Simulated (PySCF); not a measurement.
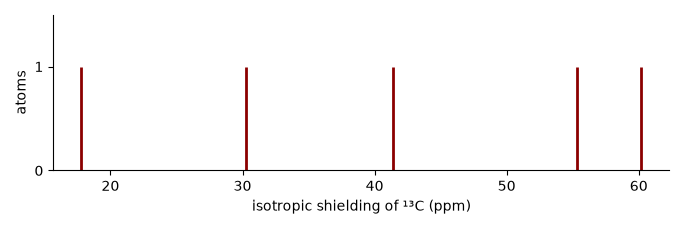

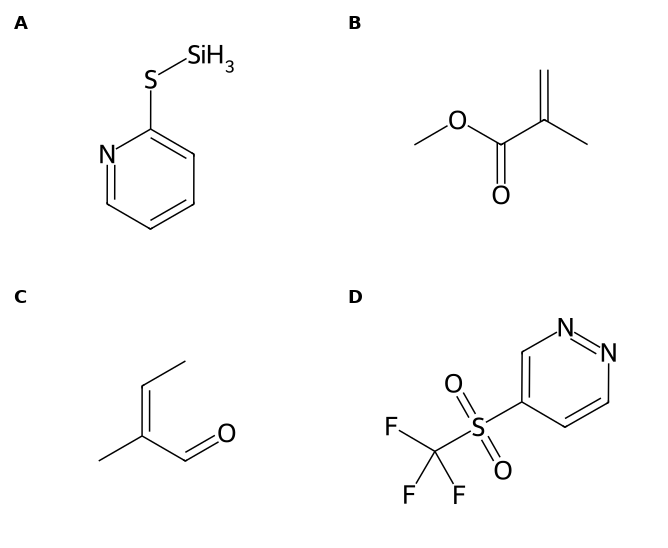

The sticks are computed shieldings of one of the molecules, for one fixed geometry (PBE0-D3(BJ)/def2-SVP) with near-equal lines merged to their mean. Low shielding means a high chemical shift. Method: GIAO PBE0/pcSseg-1 NMR shielding, non-relativistic, IEF-PCM cyclohexane (PySCF 2.14.0).

Match the spectrum to a structure.

A, `[SiH3]Sc1ccccn1`. Its 5 C atoms give lines at 17.8, 30.2, 41.4, 55.3, 60.2 ppm.

Time and hardware: 4 timed runs behind this (PBE0/pcSseg-1 NMR shielding; inputs of 14 to 16 atoms) took 20 s to 2.4 min of wall time each, on one thread (processor not recorded).
